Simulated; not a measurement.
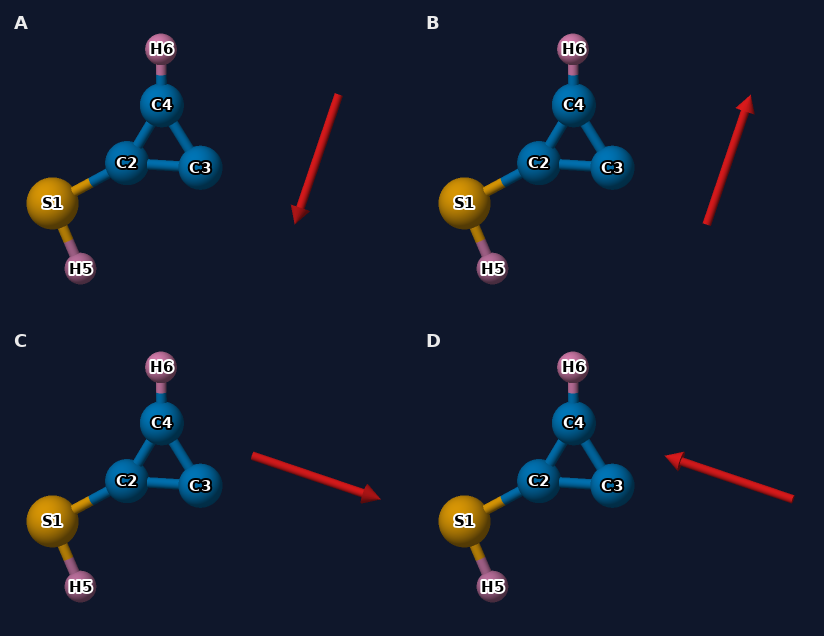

The same molecule four times, each with an arrow. The computed structure is the end point of a PBE0-D4/def2-TZVP optimisation. No frequency run is at hand to confirm it as a minimum. Properties computed with RKS PBE0-D4/def2-TZVP.

Question: Which arrow points along the dipole moment, from the negative to the positive end?

Answer: D. The dipole moment is 2.79 D; it points from the side of C3 to the side of S1 (the outermost atoms at the two ends).

Time and hardware: the PBE0-D4/def2-TZVP run behind this (6 atoms in its input) took 16 s (wall time) on 2 threads of Arm Neoverse V1. The host was shared, so the time is rough. The program was a development build.
